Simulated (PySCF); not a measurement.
CCeO3 (charge +2): single-point calculation

The run: single-point calculation of CCeO3, charge +2. Method and program: RKS PBE0, Ce lcecp-2-SVP with ECP46, O def2-SVP, C def2-SVP; non-relativistic Hamiltonian with a scalar-relativistic core potential; density fitting (PySCF 2.14.0).

It belongs to a series of runs on one base structure; here: finer grid at the relaxed geometry.

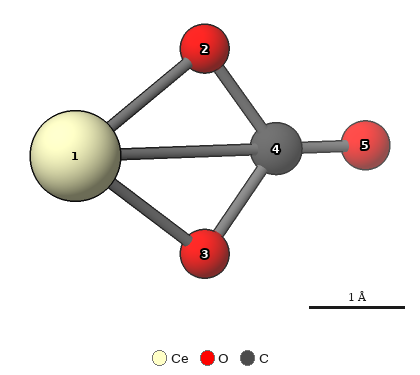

**Figure 1.** The input geometry (ball-and-stick view, seen at a tilt; atoms are numbered from 1 in the order of the input). Sticks mark near contacts. Bond lengths as drawn: Ce–O 1.98 Å, C–Ce 2.58 Å and C–O 1.15 to 1.42 Å.

**Summary**

- outcome: converged
- total energy: −301.142546 hartree
- HOMO: −19.53 eV
- LUMO: −15.29 eV
- largest force (length of the vector): 0.009 eV/Å
- hardware: 2 threads of Arm Neoverse V1, 24 GiB of memory available, shared host
- wall time: 9.1 s (CPU time 18 s)
- peak memory: 0.87 GiB

**Input**
```python
mol = gto.M(atom='''
Ce     0.00000     0.00000    -0.52985
O      1.08425    -0.00000     1.13261
O     -1.08425     0.00000     1.13261
C      0.00000     0.00000     2.05082
O     -0.00000     0.00000     3.20032''',
    basis={'Ce': 'lcecp-2-SVP', 'O': 'def2-SVP', 'C': 'def2-SVP'},
    ecp={'Ce': 'lcecp-2-SVP'},
    charge=2, spin=0)
mf = dft.RKS(mol, xc='PBE0')
mf.grids.atom_grid = (75, 302)  # f atoms: at least (60, 302), unpruned
mf = mf.density_fit()  # Ce AutoAux, O def2-universal-JKFIT, C def2-universal-JKFIT
mf.conv_tol = 1e-09; mf.max_cycle = 55
mf.kernel(dm0)
```

The script is an equivalent of the set-up of the self-consistent field. The run itself was carried out by a driver, which started from the orbitals of the step before it where there was one and computed the further properties.

Run as:
```bash
OMP_NUM_THREADS=2 python <driver script>
```

**What the program printed**
```
init E= -301.14254561741
  HOMO = -0.717535407071374  LUMO = -0.561962839227833  gap/eV = 4.23335
cycle= 1 E= -301.142545617393  delta_E= 1.69e-11  |g|= 4.83e-05  |ddm|= 9.11e-05
  HOMO = -0.717538724105577  LUMO = -0.561965110130064  gap/eV = 4.23337
cycle= 2 E= -301.142545615039  delta_E= 2.35e-09  |g|= 0.000118  |ddm|= 0.000113
  HOMO = -0.71753632116279  LUMO = -0.561963678557281  gap/eV = 4.23335
cycle= 3 E= -301.142545617858  delta_E= -2.82e-09  |g|= 5.81e-06  |ddm|= 8.13e-05
  HOMO = -0.717536008380513  LUMO = -0.56196380527028  gap/eV = 4.23334
cycle= 4 E= -301.142545617863  delta_E= -5.4e-12  |g|= 2.06e-06  |ddm|= 5.18e-06
  HOMO = -0.717536724358045  LUMO = -0.561963482448681  gap/eV = 4.23336
Extra cycle  E= -301.142545617861  delta_E= 2.33e-12  |g|= 4.5e-06  |ddm|= 5.18e-06
converged SCF energy = -301.142545617861
```

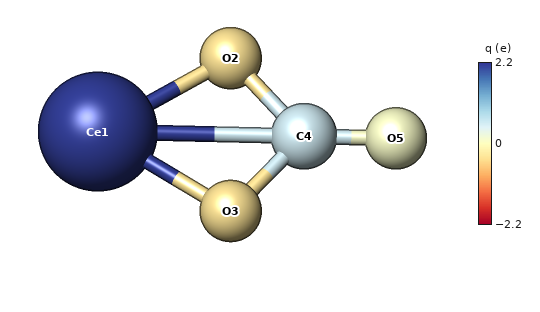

**Figure 2.** Mulliken charges, as the colour of each atom (ball-and-stick view, seen at a tilt; atoms are numbered from 1 in the order of the input; Mulliken charges depend strongly on the basis). By element: Ce +2.13, O −0.37 to +0.07 and C +0.55 e.
